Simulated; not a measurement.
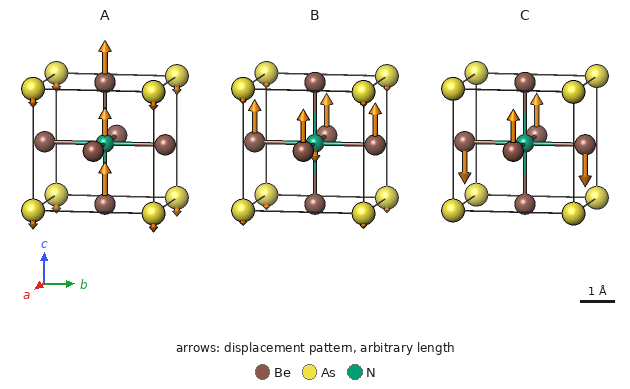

Modes of solid Be3AsN (a generated structure), space group Pm-3m (No. 221), at the zone centre (one member of each degenerate set). The orange arrows give the relative displacements of the atoms. Style: ball-and-stick. Shown: the cell of the calculation, slightly off an axis. Only the shorter bonds are drawn.

Computed with DFT PBE, scalar-relativistic, plane waves, PAW.

Frequencies are those without the non-analytic (LO–TO) term.

Question: Which are infrared-active and which Raman-active?

Answer: A is T₁u, infrared-active by symmetry (279 cm⁻¹). B is T₁u, infrared-active by symmetry (187i cm⁻¹). C is T₂u, silent by symmetry (neither infrared- nor Raman-active) (255i cm⁻¹). The crystal has a centre of inversion, so no mode is both.

The PBE phonon run behind this took 3.1 min of wall time on one thread (processor not recorded). The program was a development build.
